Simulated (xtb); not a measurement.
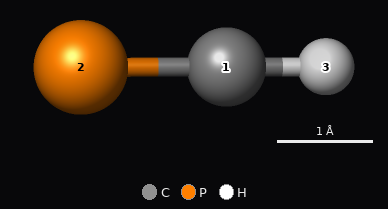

*The structure as given in the input (ball-and-stick view, seen on its broad side; atoms are numbered from 1 in the order of the input).*

Frequency calculation of CHP

- system: CHP (methylidynephosphane), SMILES C#P
- method: GFN2-xTB (xtb 6.7.1 later snapshot)

The geometry was optimised with GFN2-xTB.

### Input (input.xyz)
```
3

C     -0.13587300     0.06065500    -0.06795300
P      1.14872000    -0.51301000     0.57482300
H     -1.01284700     0.45235500    -0.50687000
```

### File xtb.inp
```
$hess
   step=0.005
$end
```

Hardware: 1 thread of Arm Neoverse V1, 24 GiB of memory available, shared host.

Run as:
```bash
xtb input.xyz -I xtb.inp -u 0 --hess > input.out 2> xtb.err
```

### What the program printed
```
* xtb version 6.7.1
   ID    Z sym.   atoms
    1    6 C      1
    2   15 P      2
    3    1 H      3

           -------------------------------------------------
          |                Calculation Setup                |
           -------------------------------------------------

          program call               : xtb input.xyz -I xtb.inp -u 0 --hess
          coordinate file            : input.xyz
          omp threads                :                     1

           -------------------------------------------------
          |                 G F N 2 - x T B                 |
           -------------------------------------------------

      * Hamiltonian:
        H0-scaling (s, p, d)           1.850000    2.230000    2.230000
        zeta-weighting                 0.500000
      * Dispersion:
        s8                             2.700000
        a1                             0.520000
        a2                             5.000000
        s9                             5.000000
      * Repulsion:
        kExp                           1.500000    1.000000
        rExp                           1.000000
      * Coulomb:
        alpha                          2.000000
        third order                    shell-resolved
        anisotropic                    true
        a3                             3.000000
        a5                             4.000000
        cn-shift                       1.200000
        cn-exp                         4.000000
        max-rad                        5.000000

          ...................................................
          :                      SETUP                      :
          :.................................................:
          :  # basis functions                  15          :
          :  # atomic orbitals                  14          :
          :  # shells                            6          :
          :  # electrons                        10          :
          :  max. iterations                   250          :
          :  Hamiltonian                  GFN2-xTB          :
          :  restarted?                      false          :
          :  GBSA solvation                  false          :
          :  PC potential                    false          :
          :  electronic temp.          300.0000000     K    :
          :  accuracy                    1.0000000          :
          :  -> integral cutoff          0.2500000E+02      :
          :  -> integral neglect         0.1000000E-07      :
          :  -> SCF convergence          0.1000000E-05 Eh   :
          :  -> wf. convergence          0.1000000E-03 e    :
          :  Broyden damping             0.4000000          :
          :  net charge                          0          :
          :  unpaired electrons                  0          :
          ...................................................

 iter      E             dE          RMSdq      gap      omega  full diag
   1     -5.1404912 -0.514049E+01  0.131E+01    4.24       0.0  T
   2     -5.1218664  0.186248E-01  0.678E+00    3.97       1.0  T
   3     -5.0999702  0.218962E-01  0.770E+00    4.18       1.0  T
   4     -5.1710764 -0.711062E-01  0.156E+00    3.93       1.0  T
   5     -5.1739664 -0.288995E-02  0.267E-01    3.95       1.0  T
   6     -5.1739063  0.601243E-04  0.179E-01    3.95       1.0  T
   7     -5.1739668 -0.605749E-04  0.276E-02    3.95       2.1  T
   8     -5.1739681 -0.129166E-05  0.620E-03    3.95       9.3  T
   9     -5.1739681 -0.229626E-07  0.219E-03    3.95      26.4  T
  10     -5.1739682 -0.539825E-08  0.133E-03    3.95      43.5  T
  11     -5.1739682 -0.332240E-08  0.625E-05    3.95     923.7  T
  12     -5.1739682 -0.516920E-11  0.311E-05    3.95    1856.0  T

   *** convergence criteria satisfied after 12 iterations ***

         #    Occupation            Energy/Eh            Energy/eV
      -------------------------------------------------------------
         1        2.0000           -0.6467569             -17.5992
         2        2.0000           -0.5385262             -14.6540
         3        2.0000           -0.4477053             -12.1827
         4        2.0000           -0.3975740             -10.8185
         5        2.0000           -0.3975740             -10.8185 (HOMO)
         6                         -0.2523795              -6.8676 (LUMO)
         7                         -0.2523795              -6.8676
         8                         -0.0961297              -2.6158
         9                          0.0036240               0.0986
        10                          0.0036240               0.0986
       ...                                ...                  ...
        14                          1.2535460              34.1107
      -------------------------------------------------------------
                  HL-Gap            0.1451946 Eh            3.9509 eV
             Fermi-level           -0.3249767 Eh           -8.8431 eV

 SCC (total)                   0 d,  0 h,  0 min,  0.002 sec
 SCC setup                      ...        0 min,  0.000 sec (  2.595%)
 Dispersion                     ...        0 min,  0.000 sec (  0.783%)
 classical contributions        ...        0 min,  0.000 sec (  0.208%)
 integral evaluation            ...        0 min,  0.000 sec ( 12.637%)
 iterations                     ...        0 min,  0.001 sec ( 65.322%)
 molecular gradient             ...        0 min,  0.000 sec ( 12.483%)
 printout                       ...        0 min,  0.000 sec (  3.016%)

         :::::::::::::::::::::::::::::::::::::::::::::::::::::
         ::                     SUMMARY                     ::
         :::::::::::::::::::::::::::::::::::::::::::::::::::::
         :: total energy              -5.079441070259 Eh    ::
         :: gradient norm              0.000098284614 Eh/a0 ::
         :: HOMO-LUMO gap              3.950945567842 eV    ::
         ::.................................................::
         :: SCC energy                -5.173968157362 Eh    ::
         :: -> isotropic ES            0.000082252450 Eh    ::
         :: -> anisotropic ES         -0.000740974725 Eh    ::
         :: -> anisotropic XC          0.005772754547 Eh    ::
         :: -> dispersion             -0.000947604522 Eh    ::
         :: repulsion energy           0.094527087103 Eh    ::
         :: add. restraining           0.000000000000 Eh    ::
         :: total charge              -0.000000000000 e     ::
         :::::::::::::::::::::::::::::::::::::::::::::::::::::

           -------------------------------------------------
          |                Numerical Hessian                |
           -------------------------------------------------
step length          :   0.00500
SCC accuracy         :   0.30000
Hessian scale factor :   1.00000
frozen atoms in %    :   0.00000    0
RMS gradient         :   0.00010
estimated CPU  time      0.00 min

writing file <hessian>, containing the non-mass-weighted Hessian matrix in atomic units (Eₕ/Bohr²).

 vibrational frequencies (cm⁻¹)
eigval :        0.00     0.00     0.00     0.00     0.00   574.26
eigval :      574.31  1502.40  3295.02
           -------------------------------------------------
          |                Property Printout                |
           -------------------------------------------------

    * Orbital Energies and Occupations

         #    Occupation            Energy/Eh            Energy/eV
      -------------------------------------------------------------
         1        2.0000           -0.6467570             -17.5992
         2        2.0000           -0.5385263             -14.6540
         3        2.0000           -0.4477054             -12.1827
         4        2.0000           -0.3975741             -10.8185
         5        2.0000           -0.3975741             -10.8185 (HOMO)
Molecule has the following symmetry elements: (Cinf) (sigma)
It seems to be the Cinfv point group
         6                         -0.2523795              -6.8676 (LUMO)
         7                         -0.2523795              -6.8676
         8                         -0.0961297              -2.6158
         9                          0.0036240               0.0986
        10                          0.0036240               0.0986
        11                          0.1514034               4.1199
        12                          0.1514034               4.1199
        13                          0.2810519               7.6478
        14                          1.2535459              34.1107
      -------------------------------------------------------------
                  HL-Gap            0.1451946 Eh            3.9509 eV
             Fermi-level           -0.3249768 Eh           -8.8431 eV

     #   Z          covCN         q      C6AA      α(0)
     1   6          1.856    -0.098    33.844     9.397
     2  15          0.929     0.040   185.014    25.280
     3   1          0.928     0.057     2.228     2.334

 Mol. C6AA /au·bohr⁶  :        435.099167
 Mol. C8AA /au·bohr⁸  :      18883.996230
 Mol. α(0) /au        :         37.010995

Wiberg/Mayer (AO) data.
largest (>0.10) Wiberg bond orders for each atom

 ---------------------------------------------------------------------------
     #   Z sym  total        # sym  WBO       # sym  WBO       # sym  WBO
 ---------------------------------------------------------------------------
     1   6      3.960 --     2      2.984     3      0.976
     2  15      3.005 --     1      2.984
     3   1      0.997 --     1      0.976
 ---------------------------------------------------------------------------

Topologies differ in total number of bonds
Writing topology from bond orders to xtbtopo.mol

molecular dipole:
                 x           y           z       tot (Debye)
 q only:        0.002      -0.001       0.001
   full:       -0.318       0.142      -0.159       0.972
molecular quadrupole (traceless):
                xx          xy          yy          xz          yz          zz
 q only:        0.305      -0.264      -0.168       0.295      -0.132      -0.138
  q+dip:        1.090      -0.942      -0.599       1.056      -0.472      -0.491
   full:       -0.115       0.099       0.063      -0.111       0.049       0.052

           -------------------------------------------------
          |               Frequency Printout                |
           -------------------------------------------------
 vibrational frequencies (cm⁻¹)
eigval :        0.00     0.00     0.00     0.00     0.00   574.26
eigval :      574.31  1502.40  3295.02
 reduced masses (amu)
    1:      4.31    2:      4.30    3:     14.67    4:     14.79    5:     14.95    6:      1.24
    7:      1.24    8:      7.00    9:      1.12
 IR intensities (km·mol⁻¹)
    1:      1.58    2:      1.58    3:      0.00    4:      0.00    5:      0.00    6:     14.94
    7:     14.95    8:      0.46    9:      0.05
 Raman intensities (Ä⁴*amu⁻¹)
    1:      0.00    2:      0.00    3:      0.00    4:      0.00    5:      0.00    6:      0.00
    7:      0.00    8:      0.00    9:      0.00
 output can be read by thermo (or use thermo option).
 writing <g98.out> molden fake output.
 recommended (thermochemical) frequency scaling factor: 1.0
           -------------------------------------------------
          |             Thermodynamic Functions             |
           -------------------------------------------------

cin symmetry found (for desy threshold:  0.10E+00) used in thermo

          ...................................................
          :                      SETUP                      :
          :.................................................:
          :  # frequencies                           4      :
          :  # imaginary freq.                       0      :
          :  linear?                              true      :
          :  only rotor calc.                    false      :
          :  symmetry                              cin      :
          :  rotational number                       1      :
          :  scaling factor                  1.0000000      :
          :  rotor cutoff                   50.0000000 cm⁻¹ :
          :  imag. cutoff                  -20.0000000 cm⁻¹ :
          :.................................................:

    mode    ω/cm⁻¹     T·S(HO)/kcal·mol⁻¹    T·S(FR)/kcal·mol⁻¹   T·S(vib)
   ------------------------------------------------------------------------
   ------------------------------------------------------------------------

   temp. (K)  partition function   enthalpy   heat capacity  entropy
                                   cal/mol     cal/K/mol   cal/K/mol   J/K/mol
 298.15  VIB   1.14                  222.279      2.248      1.004
         ROT   312.                  592.485      1.987     13.397
         INT   355.                  814.764      4.235     14.401
         TR   0.893E+25             1481.212      4.968     37.270
         TOT                        2295.9761     9.2033    51.6711   216.1919

       T/K    H(0)-H(T)+PV         H(T)/Eh          T*S/Eh         G(T)/Eh
   ------------------------------------------------------------------------
    298.15    0.365887E-02    0.172048E-01    0.245506E-01   -0.734578E-02
   ------------------------------------------------------------------------

         :::::::::::::::::::::::::::::::::::::::::::::::::::::
         ::                  THERMODYNAMIC                  ::
         :::::::::::::::::::::::::::::::::::::::::::::::::::::
         :: total free energy          -5.086786846562 Eh   ::
         ::.................................................::
         :: total energy               -5.079441070261 Eh   ::
         :: zero point energy           0.013545963130 Eh   ::
         :: G(RRHO) w/o ZPVE           -0.020891739431 Eh   ::
         :: G(RRHO) contrib.           -0.007345776301 Eh   ::
         :::::::::::::::::::::::::::::::::::::::::::::::::::::

           -------------------------------------------------
          | TOTAL ENERGY               -5.079441070261 Eh   |
          | TOTAL ENTHALPY             -5.062236236298 Eh   |
          | TOTAL FREE ENERGY          -5.086786846562 Eh   |
          | GRADIENT NORM               0.000098317424 Eh/α |
          | HOMO-LUMO GAP               3.950945906427 eV   |
           -------------------------------------------------

------------------------------------------------------------------------
------------------------------------------------------------------------
 total:
 *  cpu-time:     0 d,  0 h,  0 min,  0.027 sec
 * ratio c/w:     0.997 speedup
 SCF:
 *  cpu-time:     0 d,  0 h,  0 min,  0.002 sec
 * ratio c/w:     0.992 speedup
 analytical hessian:
 *  cpu-time:     0 d,  0 h,  0 min,  0.016 sec
 * ratio c/w:     0.998 speedup
```

### Standard error
```
normal termination of xtb
```

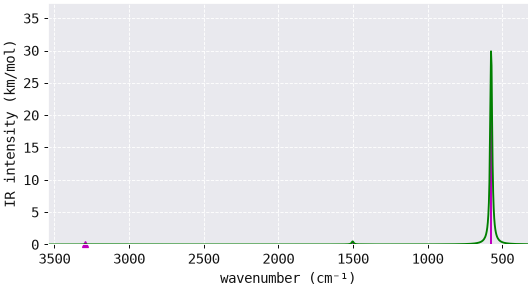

*Harmonic infrared spectrum, unscaled: sticks (degenerate modes added up, dark ones marked on the axis) with a Lorentzian envelope of 16 cm⁻¹ full width, scaled to the tallest stick.*

4 modes from 574 to 3295 cm⁻¹, none imaginary. The strongest line is at 574 cm⁻¹ (30 km/mol). All modes, in cm⁻¹ (km/mol): 574 (14.9), 574 (14.9), 1502 (0.5), 3295 (0.0).

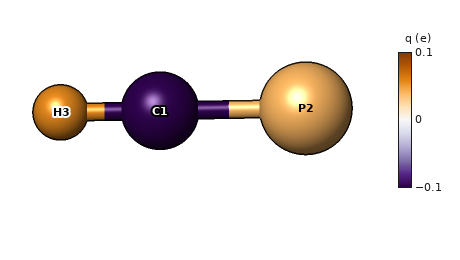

*Mulliken charges, as the colour of each atom (ball-and-stick view, seen at an oblique angle; atoms are numbered from 1 in the order of the input).*

By element: C −0.10, P +0.04 and H +0.06 e.

### Results in brief

- outcome: converged
- electrons treated: 10
- total energy: −5.079441 hartree
- dispersion energy: −0.000948 hartree
- basis functions: 15
- HOMO: −10.82 eV
- LUMO: −6.87 eV
- zero-point energy: 0.013546 hartree
- dipole moment: 0.97 D
- wavenumbers, lowest and highest: 574 and 3295 cm⁻¹
- peak memory: 0.072 GiB

Settings chosen away from the usual ones: method = gfn2-xtb; task = frequencies; x = {"hess_step": 0.005}; geo = {"prev": "A"}.
